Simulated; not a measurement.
**C$_{7}$H$_{17}$InO: one change and its effect**

System: C$_{7}$H$_{17}$InO (InEt2(OiPr)), multiplicity 3.
Method of the first run: UKS PBE-D4/def2-TZVP.

The geometry comes from this level: PBE0-D4/def2-SVP. Text and figures count atoms from 1; the logs count them from 0 in places.

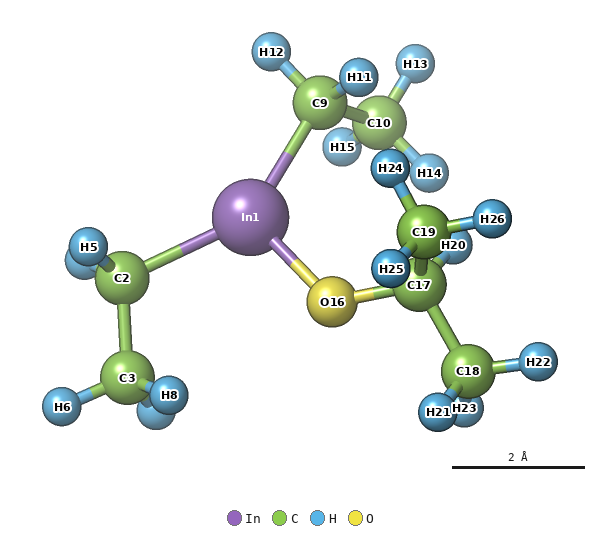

The structure as given in the input (ball-and-stick view, seen at a tilt; atoms are numbered from 1 in the order of the input). Sticks mark near contacts.

### The input, the first run
```yaml
crystal:
  periodic: [false, false, false]
  atoms:
    - {symbol: In, position_ang: [0.850131, 0.957054, 0.231659]}
    - {symbol: C, position_ang: [2.959806, 0.651957, 0.596693]}
    - {symbol: C, position_ang: [3.279214, -0.782682, 0.997233]}
    - {symbol: H, position_ang: [3.308481, 1.379663, 1.346609]}
    - {symbol: H, position_ang: [3.461371, 0.922064, -0.348731]}
    - {symbol: H, position_ang: [4.367930, -0.950764, 1.065325]}
    - {symbol: H, position_ang: [2.850627, -1.038599, 1.978945]}
    - {symbol: H, position_ang: [2.869701, -1.507302, 0.277740]}
    - {symbol: C, position_ang: [-0.699953, 2.478541, 0.204361]}
    - {symbol: C, position_ang: [-1.667812, 2.377093, 1.379608]}
    - {symbol: H, position_ang: [-1.232389, 2.352019, -0.753071]}
    - {symbol: H, position_ang: [-0.215762, 3.467468, 0.172293]}
    - {symbol: H, position_ang: [-2.460743, 3.142526, 1.317850]}
    - {symbol: H, position_ang: [-2.171732, 1.397724, 1.418361]}
    - {symbol: H, position_ang: [-1.163524, 2.520231, 2.349428]}
    - {symbol: O, position_ang: [0.118262, -0.881617, -0.223946]}
    - {symbol: C, position_ang: [-1.165095, -1.144422, -0.704735]}
    - {symbol: C, position_ang: [-1.539392, -2.573653, -0.339140]}
    - {symbol: C, position_ang: [-1.234581, -0.915766, -2.210970]}
    - {symbol: H, position_ang: [-1.919578, -0.471586, -0.234197]}
    - {symbol: H, position_ang: [-0.826382, -3.274711, -0.801695]}
    - {symbol: H, position_ang: [-2.556099, -2.831856, -0.675805]}
    - {symbol: H, position_ang: [-1.485250, -2.710548, 0.751166]}
    - {symbol: H, position_ang: [-0.997475, 0.132995, -2.455950]}
    - {symbol: H, position_ang: [-0.496369, -1.556023, -2.720092]}
    - {symbol: H, position_ang: [-2.233370, -1.139816, -2.618950]}
basis:
  gaussian: {orbitals: def2-TZVP, initial_orbitals: start.molden}
magnetization: {spin_polarized: true, initial_magnetization: 2}
hamiltonian: {xc: pbe, dispersion: d4}
scf: {omitted_lower_state_checks: [starts]}
output: {orbitals: {seedname: orbitals}}
```

Command:
```bash
dft run in.yaml --threads 4 --pin off --events-out ev --progress --plain --max-ram 6963MiB
```

Hardware: 4 threads of Arm Neoverse V1, 23 GiB of memory available, shared host.

### Output (the first run)
```
Functional definition: PBE
  parameter kappa = 0.804
  parameter beta = 0.06672455060314922
  exchange = pbe_x(kappa = kappa, mu = beta*pi^2/3)
  correlation = pbe_c(beta = beta)
these checks for a lower state are left out or cut short: starts
2547 factors; their error is unknown
mean field evaluation 1: about -14744.3483 eV, gradient 8.7e0 eV
mean field evaluation 2: about -14744.5669 eV, gradient 2.6e-1 eV
mean field evaluation 4: about -14744.4912 eV, gradient 9.9e-1 eV
mean field evaluation 8: about -14744.4966 eV, gradient 6.8e-3 eV
mean field evaluation 16: about -14744.4966 eV, gradient 3.3e-5 eV
mean field -14744.49659226 eV, -541.8502555869 hartree, gradient 4.1e-6 eV, S^2 2.002678; 0 other end points of the search recorded, 0 dependent functions left out
reference -14744.49668661 eV, -541.8502590542 hartree; 45, 43 occupied and 355, 357 virtual orbitals, 2547 factors
Total energy: -14745.08097390 eV, -541.8717312158 hartree
Checks for a lower state left out: starts
```

For the second run the input was changed thus:
```diff
-magnetization: {spin_polarized: true, initial_magnetization: 2}
```

What does this change do to the results?

With the same method and basis, the second run lies 90.3 kcal/mol lower. The HOMO goes from −1.87 to −5.41 eV. The LUMO goes from −5.87 to −1.61 eV. Where the LUMO lies below the HOMO, the two belong to different spins, or the levels aren't filled from the bottom. On the same kind of shared host the second run took about 0.37 times as long.

### Output (the second run)
```
Functional definition: PBE
  parameter kappa = 0.804
  parameter beta = 0.06672455060314922
  exchange = pbe_x(kappa = kappa, mu = beta*pi^2/3)
  correlation = pbe_c(beta = beta)
these checks for a lower state are left out or cut short: starts
2547 factors; their error is unknown
mean field evaluation 1: about -14748.2832 eV, gradient 1.2e1 eV
mean field evaluation 2: about -14748.4991 eV, gradient 2.3e-1 eV
mean field evaluation 4: about -14748.4129 eV, gradient 1.6e-3 eV
mean field -14748.41286309 eV, -541.9941758854 hartree, gradient 1.5e-5 eV, S^2 0.000000; 0 other end points of the search recorded, 0 dependent functions left out
reference -14748.41294152 eV, -541.9941787674 hartree; 44, 44 occupied and 356, 356 virtual orbitals, 2547 factors
Total energy: -14748.99722880 eV, -542.0156509290 hartree
Checks for a lower state left out: starts
```

### The two runs side by side

```tsv
quantity	the first run	the second run
outcome	converged	converged
total energy (hartree)	−541.871731	−542.015651
HOMO (eV)	−1.87	−5.41
LUMO (eV)	−5.87	−1.61
⟨S²⟩	2.003	–
basis functions	400	400
wall time (shared host)	23 s	8.5 s
```
